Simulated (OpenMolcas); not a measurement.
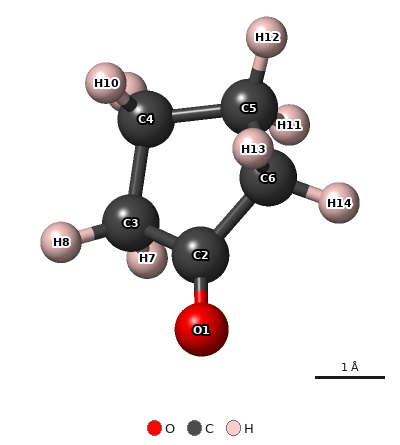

**Figure 1.** The input geometry (ball-and-stick view, seen at a tilt; atoms are numbered from 1 in the order of the input).

C5H8O: excited-state calculation (part 1 of 4)

- system: C5H8O, SMILES O=C1CCCC1
- method: CASPT2/ANO-L-VDZP (OpenMolcas 26.06)

The geometry comes from this level: GFN2-xTB.

**The input**
```
* C5H8O CASPT2
>>> EXPORT MOLCAS_PRINT=2

&GATEWAY
 Coord
 14
 angstrom
 O        0.042410      -2.490000       0.562650
 C        0.020160      -1.318210       0.299380
 C        0.662880      -0.212150       1.110700
 C        0.620330       1.018740       0.210560
 C       -0.642900       0.811710      -0.628660
 C       -0.653380      -0.689470      -0.902960
 H        0.049360      -0.067570       2.003360
 H        1.662570      -0.492010       1.439190
 H        0.594770       1.949910       0.774450
 H        1.497760       1.035920      -0.438110
 H       -1.523610       1.089920      -0.047550
 H       -0.635030       1.404200      -1.541980
 H       -0.048650      -0.933850      -1.779760
 H       -1.646670      -1.107130      -1.061260
 Basis=ANO-L-VDZP
 Group=NoSym
 RICD

&SEWARD

&RASSCF
 FileOrb=$CurrDir/step2.RasOrb
 Spin=1
 Nactel=2 0 0
 Inactive=22
 Ras2=2
 CIRoot=3 3 1
 OrbListing=Nothing
 OrbAppear=Compact

&CASPT2
 Multistate=all
 Imaginary=0.2

&RASSI
 NrOfJobIphs=1 all
 IphNames
 JOBMIX
 EJob
```

Run on 1 thread of Arm Neoverse V2, 24 GiB of memory available, shared host.

Launched with:
```bash
export MOLCAS_MEM=1860
pymolcas step3.input > step3.log
```

**Log**
```
--- Start Module: gateway ---

                                              &GATEWAY

                       available to each process: 1.9 GB of memory, 1 thread

++    Symmetry information:
      ---------------------

                    Character Table for C1

                             E
                    a        1  x, y, xy, Rz, z, xz, Ry, yz, Rx, I
--

++    Basis set information:
      ----------------------

      Basis set label: O.ANO-L...3S2P1D.

      Electronic valence basis set:
      ------------------
      Associated Effective Charge   8.000000 au
      Associated Actual Charge      8.000000 au
      Nuclear Model: Point charge

      Shell  nPrim  nBasis  Cartesian Spherical Contaminant
         s      14       3        X
         p       9       2        X
         d       4       1                 X

      Basis set label: C.ANO-L...3S2P1D.

      Electronic valence basis set:
      ------------------
      Associated Effective Charge   6.000000 au
      Associated Actual Charge      6.000000 au
      Nuclear Model: Point charge

      Shell  nPrim  nBasis  Cartesian Spherical Contaminant
         s      14       3        X
         p       9       2        X
         d       4       1                 X

      Basis set label: H.ANO-L...2S1P.

      Electronic valence basis set:
      ------------------
      Associated Effective Charge   1.000000 au
      Associated Actual Charge      1.000000 au
      Nuclear Model: Point charge

      Shell  nPrim  nBasis  Cartesian Spherical Contaminant
         s       8       2        X
         p       4       1        X
--

++    Molecular structure info:
      -------------------------

                    ************************************************
                    **** Cartesian Coordinates / bohr, angstrom ****
                    ************************************************

     Center  Label                x              y              z                     x              y              z
        1      O1               0.080143      -4.705418       1.063254              0.042410      -2.490000       0.562650
        2      C2               0.038097      -2.491056       0.565746              0.020160      -1.318210       0.299380
        3      C3               1.252662      -0.400905       2.098919              0.662880      -0.212150       1.110700
        4      C4               1.172254       1.925140       0.397901              0.620330       1.018740       0.210560
        5      C5              -1.214905       1.533910      -1.187995             -0.642900       0.811710      -0.628660
        6      C6              -1.234709      -1.302909      -1.706347             -0.653380      -0.689470      -0.902960
        7      H7               0.093277      -0.127689       3.785802              0.049360      -0.067570       2.003360
        8      H8               3.141802      -0.929764       2.719675              1.662570      -0.492010       1.439190
        9      H9               1.123952       3.684796       1.463498              0.594770       1.949910       0.774450
       10      H10              2.830356       1.957605      -0.827908              1.497760       1.035920      -0.438110
       11      H11             -2.879206       2.059650      -0.089856             -1.523610       1.089920      -0.047550
       12      H12             -1.200033       2.653553      -2.913920             -0.635030       1.404200      -1.541980
       13      H13             -0.091935      -1.764721      -3.363259             -0.048650      -0.933850      -1.779760
       14      H14             -3.111755      -2.092172      -2.005491             -1.646670      -1.107130      -1.061260

                    ***************************************
                    *    InterNuclear Distances / bohr    *
                    ***************************************

               1 O1            2 C2            3 C3            4 C4            5 C5            6 C6
    1 O1       0.000000
    2 C2       2.269952        0.000000
    3 C3       4.579981        2.862606        0.000000
    4 C4       6.752755        4.562594        2.882779        0.000000
    5 C5       6.758290        4.565739        4.542708        2.892517        0.000000
    6 C6       4.580021        2.862540        4.634725        4.543306        2.883856        0.000000
    7 H7       5.326166        3.994660        2.065041        4.105626        5.404711        5.771342
    8 H8       5.135469        4.087790        2.057640        4.173755        6.349840        6.235604
    9 H9       8.464362        6.334523        4.136820        2.057722        4.138476        6.363050
   10 H10      7.452251        5.434112        4.076519        2.062272        4.083297        5.284635
   11 H11      7.473524        5.445126        5.283692        4.082931        2.062088        4.077281
   12 H12      8.462342        6.333091        6.361916        4.138416        2.057338        4.136790
   13 H13      5.317079        3.997693        5.788205        5.418447        4.107773        2.065081
   14 H14      5.141446        4.085577        6.225327        6.345693        4.173106        2.058088

               7 H7            8 H8            9 H9           10 H10          11 H11          12 H12
    7 H7       0.000000
    8 H8       3.327680        0.000000
    9 H9       4.581531        5.190748        0.000000
   10 H10      5.755551        4.584675        3.338494        0.000000
   11 H11      5.351713        7.285781        4.591218        5.757971        0.000000
   12 H12      7.368462        7.964238        5.062229        4.591277        3.338814        0.000000
   13 H13      7.336433        6.939474        7.380596        5.368752        5.754116        4.577219
   14 H14      6.904382        7.923722        7.959175        7.286706        4.578358        5.196330

              13 H13          14 H14
   13 H13      0.000000
   14 H14      3.327172        0.000000

                    *******************************************
                    *    InterNuclear Distances / angstrom    *
                    *******************************************

               1 O1            2 C2            3 C3            4 C4            5 C5            6 C6
    1 O1       0.000000
    2 C2       1.201207        0.000000
    3 C3       2.423622        1.514826        0.000000
    4 C4       3.573404        2.414421        1.525501        0.000000
    5 C5       3.576333        2.416085        2.403898        1.530654        0.000000
    6 C6       2.423643        1.514791        2.452591        2.404214        1.526071        0.000000
    7 H7       2.818486        2.113883        1.092773        2.172604        2.860050        3.054063
    8 H8       2.717573        2.163165        1.088856        2.208656        3.360191        3.299740
    9 H9       4.479147        3.352085        2.189111        1.088900        2.189987        3.367181
   10 H10      3.943561        2.875608        2.157201        1.091307        2.160788        2.796508
   11 H11      3.954819        2.881437        2.796009        2.160594        1.091210        2.157604
   12 H12      4.478078        3.351328        3.366581        2.189955        1.088696        2.189095
   13 H13      2.813677        2.115488        3.062986        2.867319        2.173740        1.092794
   14 H14      2.720736        2.161994        3.294301        3.357996        2.208312        1.089093

               7 H7            8 H8            9 H9           10 H10          11 H11          12 H12
    7 H7       0.000000
    8 H8       1.760933        0.000000
    9 H9       2.424442        2.746825        0.000000
   10 H10      3.045707        2.426105        1.766655        0.000000
   11 H11      2.832005        3.855469        2.429568        3.046987        0.000000
   12 H12      3.899222        4.214493        2.678816        2.429599        1.766824        0.000000
   13 H13      3.882273        3.672211        3.905643        2.841021        3.044947        2.422160
   14 H14      3.653642        4.193053        4.211814        3.855959        2.422763        2.749779

              13 H13          14 H14
   13 H13      0.000000
   14 H14      1.760664        0.000000

                    **************************************
                    *    Valence Bond Angles / degree    *
                    **************************************
                          Atom centers                 Phi
                      1 O1       2 C2       3 C3       125.95
                      1 O1       2 C2       6 C6       125.95
                      3 C3       2 C2       6 C6       108.10
                      2 C2       3 C3       4 C4       105.15
                      2 C2       3 C3       7 H7       107.21
                      2 C2       3 C3       8 H8       111.31
                      4 C4       3 C3       7 H7       111.08
                      4 C4       3 C3       8 H8       114.27
                      7 H7       3 C3       8 H8       107.64
                      3 C3       4 C4       5 C5       103.73
                      3 C3       4 C4       9 H9       112.65
                      3 C3       4 C4      10 H10      109.94
                      5 C5       4 C4       9 H9       112.35
                      5 C5       4 C4      10 H10      109.86
                      9 H9       4 C4      10 H10      108.25
                      4 C4       5 C5       6 C6       103.73
                      4 C4       5 C5      11 H11      109.85
                      4 C4       5 C5      12 H12      112.36
                      6 C6       5 C5      11 H11      109.94
                      6 C6       5 C5      12 H12      112.62
                     11 H11      5 C5      12 H12      108.29
                      2 C2       6 C6       5 C5       105.22
                      2 C2       6 C6      13 H13      107.34
                      2 C2       6 C6      14 H14      111.21
                      5 C5       6 C6      13 H13      111.12
                      5 C5       6 C6      14 H14      114.18
                     13 H13      6 C6      14 H14      107.60

           ***************************************************************
           *              Valence Dihedral Angles / degree               *
           ***************************************************************
                    Atom centers                       Phi1     Phi2     Theta
           1 O1       2 C2       3 C3       4 C4        125.95   105.15   167.72
           1 O1       2 C2       3 C3       7 H7        125.95   107.21   -73.99
           1 O1       2 C2       3 C3       8 H8        125.95   111.31    43.49
           6 C6       2 C2       3 C3       7 H7        108.10   107.21   106.11
           6 C6       2 C2       3 C3       8 H8        108.10   111.31  -136.42
           1 O1       2 C2       6 C6       5 C5        125.95   105.22   168.68
           1 O1       2 C2       6 C6      13 H13       125.95   107.34   -72.88
           1 O1       2 C2       6 C6      14 H14       125.95   111.21    44.56
           3 C3       2 C2       6 C6       5 C5        108.10   105.22   -11.42
           3 C3       2 C2       6 C6      13 H13       108.10   107.34   107.02
           3 C3       2 C2       6 C6      14 H14       108.10   111.21  -135.54
           4 C4       3 C3       2 C2       6 C6        105.15   108.10   -12.18
           2 C2       3 C3       4 C4       5 C5        105.15   103.73    30.90
           2 C2       3 C3       4 C4       9 H9        105.15   112.65   152.64
           2 C2       3 C3       4 C4      10 H10       105.15   109.94   -86.54
           7 H7       3 C3       4 C4       9 H9        111.08   112.65    36.99
           7 H7       3 C3       4 C4      10 H10       111.08   109.94   157.82
           8 H8       3 C3       4 C4       9 H9        114.27   112.65   -85.01
           8 H8       3 C3       4 C4      10 H10       114.27   109.94    35.81
           5 C5       4 C4       3 C3       7 H7        103.73   111.08   -84.75
           5 C5       4 C4       3 C3       8 H8        103.73   114.27   153.25
           3 C3       4 C4       5 C5       6 C6        103.73   103.73   -37.98
           3 C3       4 C4       5 C5      11 H11       103.73   109.85    79.49
           3 C3       4 C4       5 C5      12 H12       103.73   112.36  -159.89
           9 H9       4 C4       5 C5      11 H11       112.35   109.85   -42.45
           9 H9       4 C4       5 C5      12 H12       112.35   112.36    78.17
          10 H10      4 C4       5 C5      11 H11       109.86   109.85  -163.02
          10 H10      4 C4       5 C5      12 H12       109.86   112.36   -42.40
           6 C6       5 C5       4 C4       9 H9        103.73   112.35  -159.93
           6 C6       5 C5       4 C4      10 H10       103.73   109.86    79.50
           4 C4       5 C5       6 C6      13 H13       103.73   111.12   -85.44
           4 C4       5 C5       6 C6      14 H14       103.73   114.18   152.64
          11 H11      5 C5       6 C6      13 H13       109.94   111.12   157.14
          11 H11      5 C5       6 C6      14 H14       109.94   114.18    35.22
          12 H12      5 C5       6 C6      13 H13       112.62   111.12    36.29
          12 H12      5 C5       6 C6      14 H14       112.62   114.18   -85.63
           2 C2       6 C6       5 C5       4 C4        105.22   103.73    30.42
           2 C2       6 C6       5 C5      11 H11       105.22   109.94   -87.00
           2 C2       6 C6       5 C5      12 H12       105.22   112.62   152.15
--

            Nuclear Potential Energy            236.84737034 au

--- Stop Module: gateway /rc=_RC_ALL_IS_WELL_ ---

--- Start Module: seward ---

                                              &SEWARD

                       available to each process: 1.9 GB of memory, 1 thread

               SEWARD will generate:
                  Multipole Moment integrals up to order  2
                  Kinetic Energy integrals
                  Nuclear Attraction integrals (point charge)
                  One-Electron Hamiltonian integrals
                  Velocity integrals
                  Orbital angular momentum around (  0.0160  -0.9352   0.2116 )
                  Velocity quadrupole around (  0.0160  -0.9352   0.2116 )
                  RI decomposed two-electron repulsion integrals stored Cholesky style
                   - acCD auxiliary basis
                   - CD Threshold:   1.00E-04

                   Integrals are discarded if absolute value <: 1.00E-14
                   Integral cutoff threshold is set to       <: 1.00E-16

            Nuclear Potential Energy            236.84737034 au

      Basis set specifications :
      Symmetry species         a
      Basis functions          124

--- Stop Module: seward /rc=_RC_ALL_IS_WELL_ ---
--- Module seward spent 3 seconds ---

--- Start Module: rasscf ---

                                              &RASSCF

                       available to each process: 1.9 GB of memory, 1 thread

      Header of the ONEINT file:
      --------------------------

      OrdInt status: non-squared

      Cartesian coordinates in angstrom:
      -----------------------------------------------------
      No.  Label        X            Y            Z
      -----------------------------------------------------
       1   O1         0.04241000  -2.49000000   0.56265000
       2   C2         0.02016000  -1.31821000   0.29938000
       3   C3         0.66288000  -0.21215000   1.11070000
       4   C4         0.62033000   1.01874000   0.21056000
       5   C5        -0.64290000   0.81171000  -0.62866000
       6   C6        -0.65338000  -0.68947000  -0.90296000
       7   H7         0.04936000  -0.06757000   2.00336000
       8   H8         1.66257000  -0.49201000   1.43919000
       9   H9         0.59477000   1.94991000   0.77445000
      10   H10        1.49776000   1.03592000  -0.43811000
      11   H11       -1.52361000   1.08992000  -0.04755000
      12   H12       -0.63503000   1.40420000  -1.54198000
      13   H13       -0.04865000  -0.93385000  -1.77976000
      14   H14       -1.64667000  -1.10713000  -1.06126000
      -----------------------------------------------------
      Nuclear repulsion energy =  236.84737034

++    Wave function specifications:
      -----------------------------

      Number of closed shell electrons          44
      Number of electrons in active shells       2
      Max number of holes in RAS1 space          0
      Max nr of electrons in RAS3 space          0
      Number of inactive orbitals               22
      Number of active orbitals                  2
      Number of secondary orbitals             100
      Spin quantum number                      0.0
      State symmetry                             1
--

++    Orbital specifications:
      -----------------------

      Symmetry species                           1
                                                 a
      Frozen orbitals                            0
      Inactive orbitals                         22
      Active orbitals                            2
      RAS1 orbitals                              0
      RAS2 orbitals                              2
      RAS3 orbitals                              0
      Secondary orbitals                       100
      Deleted orbitals                           0
      Number of basis functions                124
--

++    CI expansion specifications:
      ----------------------------

      Number of CSFs                             3
      Number of spin combinations                3
      Number of determinants                     4
      Number of root(s) required                 3
      Root chosen for geometry opt.              3
      CI roots used                              1     2     3
      weights                                0.333 0.333 0.333
      highest root included in the CI            3
      max. size of the explicit Hamiltonian      3
--

++    Optimization specifications:
      ----------------------------

      RASSCF algorithm: LK RI/DF
      Maximum number of macro iterations       200
      Maximum number of SX iterations          100
      Threshold for RASSCF energy            1.000E-08
      Threshold for max MO rotation          1.000E-01
      Threshold for max BLB element          1.000E-04
      Level shift parameter                  5.000E-01
      Make Quasi-Newton update
--

      The MO-coefficients are taken from the file:
      step2.RasOrb
      Title: RASSCF average (pseudo-natural) orbitals
```

The OpenMolcas run behind this (14 atoms in its input) needed 16 s (wall time) on one thread of Arm Neoverse V2. The machine was shared, so the time is rough.
